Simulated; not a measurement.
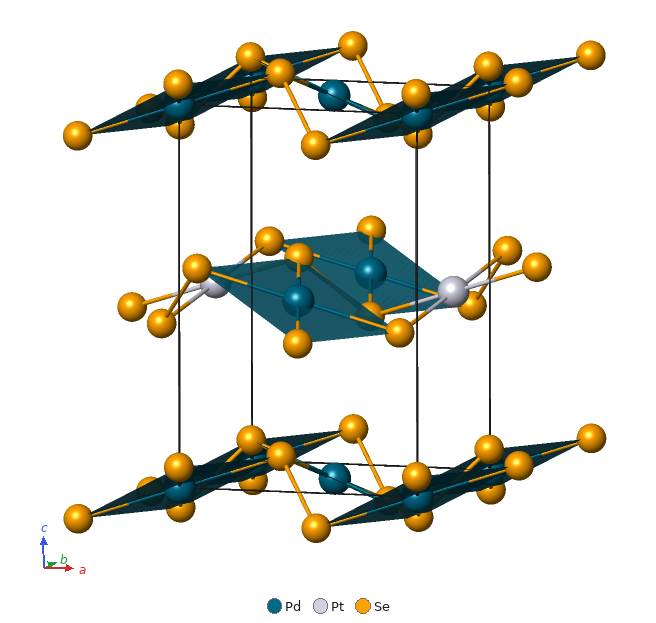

View slightly off an axis, drawn as a polyhedral model. One conventional unit cell is outlined, and atoms on its boundary appear in each equivalent place. Some neighbours outside the box are added.

Pd₃PtSe₈, space group P-1 (No. 2), a = 5.765 Å, b = 5.924 Å, c = 8.959 Å, α = 90.36°, β = 90.36°, γ = 90.02°. Origin of the cell: a structure type filled with these elements by a generator (whether the compound takes this form wasn't checked). Earlier steps of the study, as a rule a relaxation of our own, may have changed the cell and positions, so they can lie some per cent off the listed ones. It went into a calculation with the program.

This one geometry was computed with an electronic-structure code (DFT, plane waves, PAW) at three levels of theory: LDA, PBE and r2SCAN.

Question: Which level gives the highest pressure at this volume, and what does that say about its equilibrium volume?

Answer: Highest: PBE (0.0 GPa), which points to the largest equilibrium volume. Lowest, with the smallest volume: LDA (-5.4 GPa). Levels within 0.5 GPa of each other can't be told apart.

Question: How does the band gap change with the level of theory?

Answer: LDA: a gap of 0.71 eV, indirect; PBE: a gap of 0.78 eV, indirect; r2SCAN: a gap of 0.92 eV, indirect.

Question: Collect the results in a table.

Answer:
| level | cutoff (eV) | k-mesh of the run's cell | gap (eV) | pressure (GPa) |
| --- | --- | --- | --- | --- |
| LDA | 420 | 6×6×4 | 0.71 | -5.4 |
| PBE | 420 | 6×6×4 | 0.78 | 0.0 |
| r2SCAN | 500 | 6×6×4 | 0.92 | -2.0 |

Gaps are taken on the k-mesh, the band path or extra points of each run.

Wall-clock times with 12 atoms in the input: PBE single point, 98 s; LDA single point, 1.7 min; r2SCAN single point, 2.7 min. They ran on 4 threads of Intel Xeon 6975P-C (Granite Rapids). Launch command: `dft run input.yaml --threads 4 --pin off --max-ram 8192MiB --backend cpu --events-out ev --progress --plain --runs-dir out`. Each time covers all that its run computed. The hosts were shared, so the times are rough. The program was a development build.
